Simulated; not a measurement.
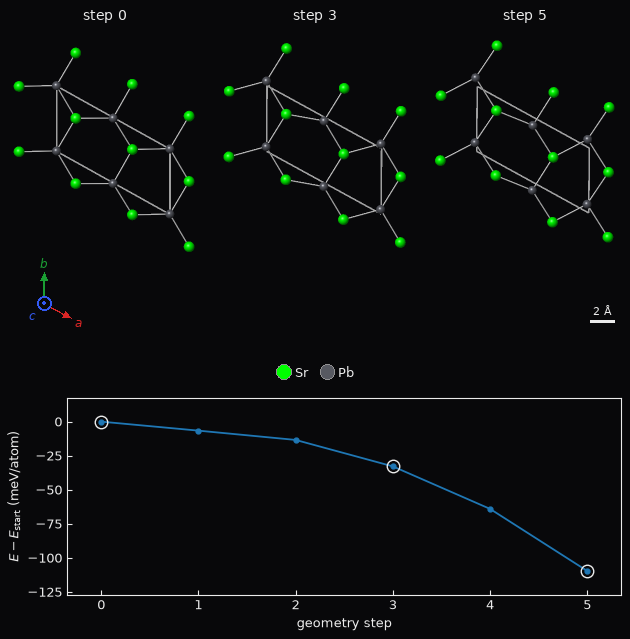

Frames of a relaxation of a free-standing layer of SrPb (a generated structure, set up in P1) (coarse preliminary run), marked on the history of the run. Style: ball-and-stick. Shown: the cell of the calculation, outlined in the plane, without the vacuum, along the c axis.

Level of theory: DFT PBE, scalar-relativistic, plane waves, PAW. Settings: plane-wave cutoff 420 eV; k-point mesh 4 × 4 × 1; occupations gaussian; smearing width 0.2 eV; no spin polarisation; cell and atoms relaxed; force threshold 0.025 eV/Å; at most 60 steps.

> What happens along the run?

The run was cut off at its time limit before the relaxation converged, so the last structure is only a point on the way. The largest moves relative to the cell and the layer's centre, 0.75 Å, are those of Sr and Pb atoms. Largest moves by element: Sr 0.75 Å, Pb 0.74 Å. In the plane the drawn cell goes a 11.268 → 11.109 Å (−1.4 %), b 5.672 → 5.635 Å (−0.7 %). Some distances before and after: Pb–Sr 3.246 → 3.416 Å, Pb–Sr 3.252 → 3.385 Å, Pb–Sr 3.294 → 3.384 Å, Pb–Sr 3.202 → 3.285 Å. Bond angles that change, for instance: Sr–Pb–Sr 121.7° → 151.4°, Pb–Sr–Pb 120.7° → 149.8°, Pb–Sr–Pb 120.4° → 94.9°. The energy falls by 110 meV per atom in 5 geometry steps. The largest force component goes from 0.34 to 0.3 eV/Å. Cost: 5.9 min on 1 thread of Arm Neoverse V1 (shared host), peak memory 1.1 GiB. From step 0 to 3: a Sr atom moves most (0.43 Å), energy −32.8 meV per atom. From step 3 to 5: Pb atoms move most (0.38 Å), energy −76.8 meV per atom.

```tsv
step	E − E(0), meV/atom	largest force component, eV/Å
0	0.00	0.3386
1	-6.61	0.0789
2	-13.42	0.1655
3	-32.83	0.1564
4	-64.03	0.2251
5	-109.60	0.3021
```
